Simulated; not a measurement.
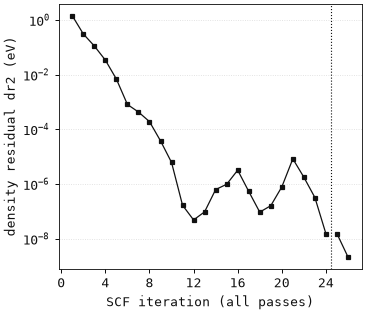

The plot shows the SCF iterations of a calculation: density residual dr2. The dotted line parts a first SCF on fewer bands from the closing SCF on all bands, which starts from the first one's density.

GdO (2 atoms in the cell), run with an electronic-structure code.

```
crystal:
  lattice:
    - [0.0, 2.6924209023, 2.6924209023]
    - [2.6924209023, 0.0, 2.6924209023]
    - [2.6924209023, 2.6924209023, 0.0]
  atoms:
    - { symbol: Gd, position: [0.0, 0.0, 0.0], spin: 7.0, spin_axis: [0.0, 0.0, 1.0] }
    - { symbol: O, position: [0.25, 0.25, 0.25] }
basis:
  ecutwfc: 420
  ecutrho_ratio: 4
kpoints:
  mp_grid: { grid: [12, 12, 12] }
hamiltonian:
  xc: pbe
  hubbard: { sites: [{ species: Gd, l: f, u_eff: 40.0 }] }
scf:
  occupations: { method: gaussian, width: 0.05 }
  max_iter: 75
output:
  forces: true
  stress: true
magnetization:
  noncollinear: true
  spin_orbit: true
```

Command:
```bash
dft run input.yaml --threads 4 --pin off --max-ram 8192MiB --backend cpu --events-out ev --progress --plain --runs-dir out
```

### How did this run end?

Converged, in 26 iterations in all. There are 2 passes, of 24 and 2 iterations. In pass 1, the residual falls unevenly and jumps up by a factor of two or more 4 times on the way down. The program keeps the magnetisation out of the quasi-Newton mixer until iteration 12 and then restarts the mixer with it.

### Is anything amiss with this input?

The input holds a fault (an enormous or negative U). The SCF closed all the same, which doesn't make the results meaningful for the real system.

Cost: the run behind this (2 atoms in its input) took 54 s of wall time on 4 threads of AMD EPYC 9R45 (Zen 5), with a peak memory of 1.5 GiB. The host was shared with other jobs. The program was a development build.
